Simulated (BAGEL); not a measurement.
# CH6NOSi (SMILES CO[SiH2][NH]) at UHF/6-31G(d) (density fitting with qzvpp-jkfit, spherical functions)

What is the vertical doublet–quartet gap of CH6NOSi at UHF/6-31G* (density fitting with qzvpp-jkfit, spherical functions)? 

The results are computed with BAGEL 1.2.2.

1 further run of the same task is left out (set aside as unsound or not needed).

**1. Starting point**

The species is CH6NOSi (10 atoms), meant as a doublet with charge 0. SMILES: `CO[SiH2][NH]`. Geometry: relaxed at PBE0-D4/def2-TZVP. This is one conformer, not always the lowest.

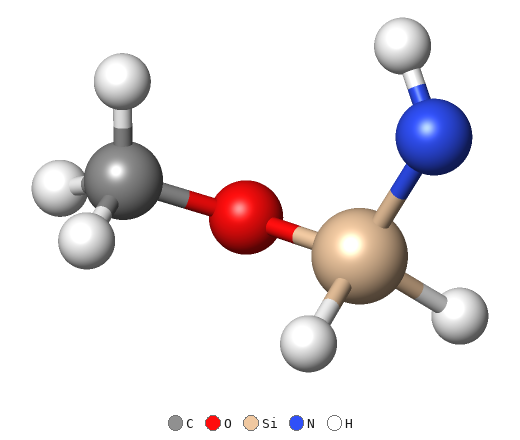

The structure, seen from a chosen angle (carbon grey, oxygen red, silicon light orange, nitrogen blue, hydrogen white).

**2. A single-point energy at UHF/6-31G(d) (density fitting with qzvpp-jkfit, spherical functions)**

Input file calc.json:

```json
{ "bagel" : [

{
  "title" : "molecule",
  "basis" : "6-31gs.json",
  "df_basis" : "qzvpp-jkfit",
  "angstrom" : "true",
  "geometry" : [
    { "atom" : "C", "xyz" : [   -0.526500,    1.373700,    0.440100 ] },
    { "atom" : "O", "xyz" : [   -0.840800,    0.222100,   -0.307200 ] },
    { "atom" : "Si", "xyz" : [   -0.026700,   -1.196400,   -0.189500 ] },
    { "atom" : "N", "xyz" : [    1.557800,   -1.312600,   -0.888600 ] },
    { "atom" : "H", "xyz" : [    0.343900,    1.892900,    0.023600 ] },
    { "atom" : "H", "xyz" : [   -1.380600,    2.052000,    0.404800 ] },
    { "atom" : "H", "xyz" : [   -0.318000,    1.132100,    1.489300 ] },
    { "atom" : "H", "xyz" : [   -0.860600,   -2.199100,   -0.891300 ] },
    { "atom" : "H", "xyz" : [    0.179600,   -1.534800,    1.247500 ] },
    { "atom" : "H", "xyz" : [    1.955200,   -0.481000,   -1.325900 ] }
  ]
},
{
  "title" : "uhf",
  "nopen" : 1
},
{
  "title" : "print",
  "file" : "orbitals.molden",
  "orbitals" : "true"
}

]}
```

The basis set 6-31G* is read from a file made from the Basis Set Exchange's data (not shown).

Started as:

```bash
$ BAGEL_NUM_THREADS=1 BAGEL calc.json > calc.out
```

Log:

```text
* using 1 threads per process

  ===============================================================
  ===============================================================

  *** Geometry ***

  { "atom" : "C", "xyz" : [     -0.994941,      2.595917,      0.831668 ] },
  { "atom" : "O", "xyz" : [     -1.588882,      0.419708,     -0.580524 ] },
  { "atom" : "Si", "xyz" : [     -0.050456,     -2.260868,     -0.358103 ] },
  { "atom" : "N", "xyz" : [      2.943815,     -2.480455,     -1.679211 ] },
  { "atom" : "H", "xyz" : [      0.649877,      3.577063,      0.044598 ] },
  { "atom" : "H", "xyz" : [     -2.608956,      3.877718,      0.764961 ] },
  { "atom" : "H", "xyz" : [     -0.600933,      2.139359,      2.814369 ] },
  { "atom" : "H", "xyz" : [     -1.626298,     -4.155697,     -1.684313 ] },
  { "atom" : "H", "xyz" : [      0.339395,     -2.900352,      2.357433 ] },
  { "atom" : "H", "xyz" : [      3.694793,     -0.908958,     -2.505588 ] },

  Number of auxiliary basis functions:      465

  Since a DF basis is specified, we compute 2- and 3-index integrals:
    o Being stored without compression. Storage requirement is 0.019 GB

  Number of basis functions:       72
  Number of electrons      :       41

    * METHOD: MOLECULE                             0.21

  *** Open-shell HF ***

  === Nuclear Repulsion ===
   171.2720416831

      * DIIS with orbital gradients will be used.

  === UHF iteration (6-31gs.json) ===
      0       -459.19251056          0.05217238           0.11
      1       -459.42818232          0.03473482           0.11
      2       -459.53555913          0.01979637           0.11
      3       -459.57978081          0.00263347           0.11
      4       -459.58287828          0.00110684           0.11
      5       -459.58332893          0.00031225           0.11
      6       -459.58343539          0.00007358           0.11
      7       -459.58346411          0.00003679           0.11
      8       -459.58347273          0.00002530           0.11
      9       -459.58347729          0.00001980           0.11
     10       -459.58347857          0.00001606           0.11
     11       -459.58347872          0.00001246           0.11
     12       -459.58347900          0.00000910           0.11
     13       -459.58347984          0.00000419           0.11
     14       -459.58347995          0.00000184           0.11
     15       -459.58347996          0.00000108           0.11
     16       -459.58347996          0.00000055           0.11
     17       -459.58347996          0.00000027           0.11
     18       -459.58347996          0.00000017           0.11
     19       -459.58347996          0.00000011           0.11
     20       -459.58347996          0.00000009           0.11
     21       -459.58347996          0.00000007           0.11
     22       -459.58347996          0.00000005           0.11
     23       -459.58347996          0.00000002           0.11
     24       -459.58347996          0.00000001           0.11
    * SCF iteration converged.

    * S^2 (UHF) is 0.7582

    * Permanent dipole moment:
           (   -0.124016,    -0.942818,    -0.245521) a.u.

    * METHOD: UHF                                  2.83

    * METHOD: PRINT                                0.01

  ===============================================================
```

Run time: 3.3 s. Hardware: 1 thread of Arm Neoverse V2, shared host; peak memory 0.099 GiB.

**3. The quartet at the same level**

Input file job.json:

```json
{ "bagel" : [

{
  "title" : "molecule",
  "basis" : "6-31gs.json",
  "df_basis" : "qzvpp-jkfit",
  "angstrom" : true,
  "geometry" : [
    { "atom" : "C", "xyz" : [   -0.526500,    1.373700,    0.440100 ] },
    { "atom" : "O", "xyz" : [   -0.840800,    0.222100,   -0.307200 ] },
    { "atom" : "Si", "xyz" : [   -0.026700,   -1.196400,   -0.189500 ] },
    { "atom" : "N", "xyz" : [    1.557800,   -1.312600,   -0.888600 ] },
    { "atom" : "H", "xyz" : [    0.343900,    1.892900,    0.023600 ] },
    { "atom" : "H", "xyz" : [   -1.380600,    2.052000,    0.404800 ] },
    { "atom" : "H", "xyz" : [   -0.318000,    1.132100,    1.489300 ] },
    { "atom" : "H", "xyz" : [   -0.860600,   -2.199100,   -0.891300 ] },
    { "atom" : "H", "xyz" : [    0.179600,   -1.534800,    1.247500 ] },
    { "atom" : "H", "xyz" : [    1.955200,   -0.481000,   -1.325900 ] }
  ]
},
{ "title" : "uhf", "nopen" : 3 },
{ "title" : "print", "file" : "orbitals.molden", "orbitals" : true }

]}
```

The basis set 6-31G* is read from a file made from the Basis Set Exchange's data (not shown).

Started as:

```bash
$ BAGEL_NUM_THREADS=1 BAGEL job.json > job.out
```

Log:

```text
* using 1 threads per process

  ===============================================================
  ===============================================================

  *** Geometry ***

  { "atom" : "C", "xyz" : [     -0.994941,      2.595917,      0.831668 ] },
  { "atom" : "O", "xyz" : [     -1.588882,      0.419708,     -0.580524 ] },
  { "atom" : "Si", "xyz" : [     -0.050456,     -2.260868,     -0.358103 ] },
  { "atom" : "N", "xyz" : [      2.943815,     -2.480455,     -1.679211 ] },
  { "atom" : "H", "xyz" : [      0.649877,      3.577063,      0.044598 ] },
  { "atom" : "H", "xyz" : [     -2.608956,      3.877718,      0.764961 ] },
  { "atom" : "H", "xyz" : [     -0.600933,      2.139359,      2.814369 ] },
  { "atom" : "H", "xyz" : [     -1.626298,     -4.155697,     -1.684313 ] },
  { "atom" : "H", "xyz" : [      0.339395,     -2.900352,      2.357433 ] },
  { "atom" : "H", "xyz" : [      3.694793,     -0.908958,     -2.505588 ] },

  Number of auxiliary basis functions:      465

  Since a DF basis is specified, we compute 2- and 3-index integrals:
    o Being stored without compression. Storage requirement is 0.019 GB

  Number of basis functions:       72
  Number of electrons      :       41

    * METHOD: MOLECULE                             0.20

  *** Open-shell HF ***

  === Nuclear Repulsion ===
   171.2720416831

      * DIIS with orbital gradients will be used.

  === UHF iteration (6-31gs.json) ===
      0       -458.91286772          0.04398360           0.12
      1       -459.11980120          0.03164279           0.11
      2       -459.21842509          0.01932793           0.11
      3       -459.26874650          0.00395154           0.11
      4       -459.28178928          0.00301690           0.11
      5       -459.29093253          0.00189658           0.11
      6       -459.29740482          0.00187735           0.11
      7       -459.30213362          0.00170054           0.11
      8       -459.31279582          0.00115645           0.11
      9       -459.31292704          0.00086930           0.11
     10       -459.31575753          0.00064561           0.11
     11       -459.31699953          0.00056042           0.11
     12       -459.31833867          0.00051364           0.11
     13       -459.32024373          0.00044898           0.11
     14       -459.32190800          0.00037677           0.11
     15       -459.32345517          0.00029137           0.11
     16       -459.32302919          0.00044533           0.11
     17       -459.32400906          0.00016265           0.11
     18       -459.32415356          0.00017243           0.11
     19       -459.32415346          0.00010912           0.11
     20       -459.32417159          0.00006838           0.11
     21       -459.32417430          0.00002108           0.11
     22       -459.32417523          0.00001159           0.11
     23       -459.32417539          0.00000521           0.11
     24       -459.32417542          0.00000289           0.11
     25       -459.32417543          0.00000125           0.11
     26       -459.32417544          0.00000045           0.11
     27       -459.32417544          0.00000027           0.11
     28       -459.32417544          0.00000014           0.11
     29       -459.32417544          0.00000006           0.11
     30       -459.32417544          0.00000003           0.11
     31       -459.32417544          0.00000002           0.11
     32       -459.32417544          0.00000001           0.11
     33       -459.32417544          0.00000001           0.11
    * SCF iteration converged.

    * S^2 (UHF) is 3.7618

    * Permanent dipole moment:
           (   -0.209520,     0.314794,    -0.554500) a.u.

    * METHOD: UHF                                  3.88

    * METHOD: PRINT                                0.01

  ===============================================================
```

It took 4.5 s on 1 thread of Arm Neoverse V2, shared host; peak memory 0.099 GiB.

**4. Results**

At UHF/6-31G* (density fitting with qzvpp-jkfit, spherical functions):

```
                                        quantity          value
                           doublet: total energy  -459.58348 Eh
                          doublet: dipole moment         2.50 D
                                   doublet: ⟨S²⟩          0.758
                           quartet: total energy  -459.32418 Eh
                          quartet: dipole moment         1.71 D
                                   quartet: ⟨S²⟩          3.762
vertical energy of the quartet above the doublet       7.056 eV
```

At this shape the quartet lies 7.06 eV (681 kJ/mol) above the doublet.
